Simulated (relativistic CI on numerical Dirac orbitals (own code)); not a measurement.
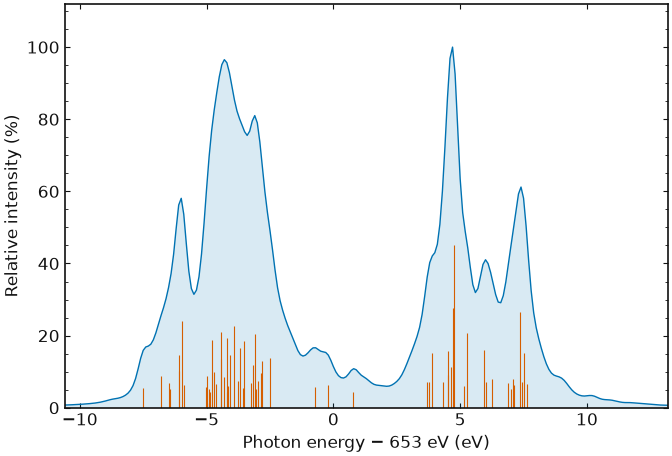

L₂,₃ X-ray absorption of Mn V (Mn⁴⁺), [Ar] 3d³, in a field of Oh symmetry with 10Dq = 20,300 cm⁻¹. Sticks are the strongest transitions, on a scale of their own. Multiplet model: relativistic Dirac–Coulomb–Breit theory, one configuration a step, Slater integrals scaled by 0.8, 300 K, Voigt broadening (Lorentzian 0.4 eV, Gaussian 0.3 eV full widths), computed with a radial Dirac CI code.

Describe the spectrum.

Answer. The main maxima lie at 647.0 eV (58), 648.7 eV (97), 649.9 eV (81), 652.3 eV (17), 653.8 eV (11), 657.7 eV (100), 659.0 eV (41) and 660.4 eV (61), heights in % of the largest; the centroid is at 653.1 eV. The lower edge holds 0.59 of the intensity (branching ratio, edges parted at 655 eV, split at the minimum of the curve and uncertain by about 0.02), and the core spin-orbit splitting of the orbitals is 10.8 eV. The ground state has S = 1.50.

Caveat: free-ion energies, so absolute edge positions are off by a few eV from solids.
